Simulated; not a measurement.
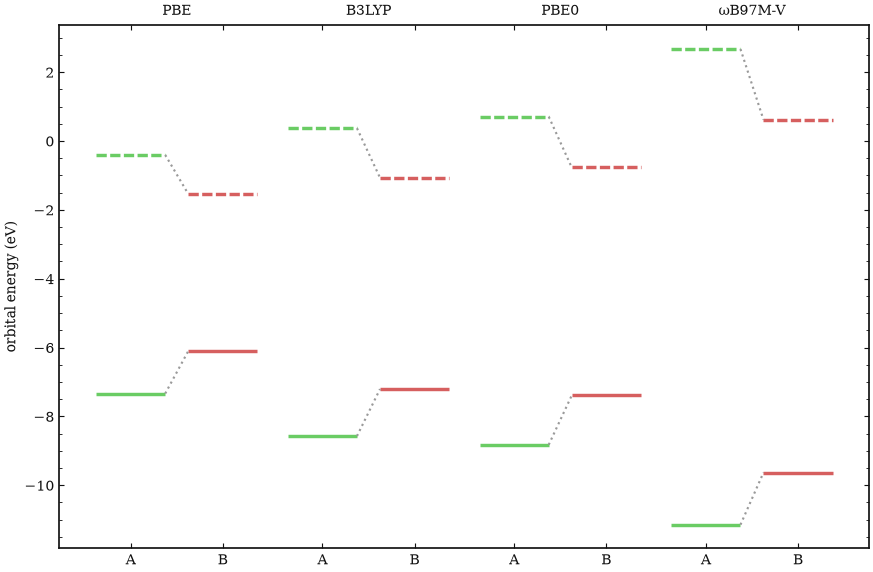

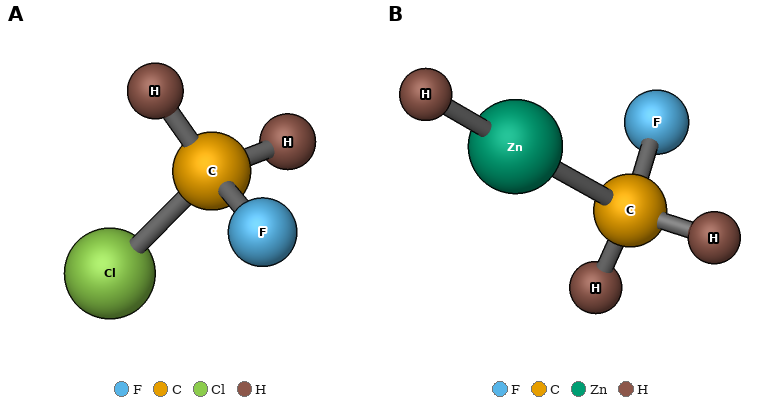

One change: A, CH₂ClF (SMILES FCCl), becomes B, CH₃FZn (SMILES F[CH2][ZnH]). Cl on C is replaced by ZnH. HOMO (solid) and LUMO (dashed) computed in def2-TZVPP at PBE0-D4/def2-TZVP geometries, both minima by their frequencies, gas phase. Empty levels above zero depend strongly on the basis.

Question: What does the change do to HOMO and LUMO?

Answer: PBE: the HOMO rises by 1.23 eV, the LUMO falls by 1.13 eV, and the separation goes from 6.93 to 4.56 eV. B3LYP: the HOMO rises by 1.36 eV, the LUMO falls by 1.44 eV, and the separation goes from 8.94 to 6.14 eV. PBE0: the HOMO rises by 1.43 eV, the LUMO falls by 1.48 eV, and the separation goes from 9.53 to 6.62 eV. ωB97M-V: the HOMO rises by 1.52 eV, the LUMO falls by 2.05 eV, and the separation goes from 13.82 to 10.25 eV.

Question: Do the functionals agree on the effect?

Answer: They agree on the direction for both levels; the HOMO shift lies between 1.23 and 1.52 eV and the LUMO shift between −2.05 and −1.13 eV, while the separations themselves differ by up to 6.9 eV between functionals.
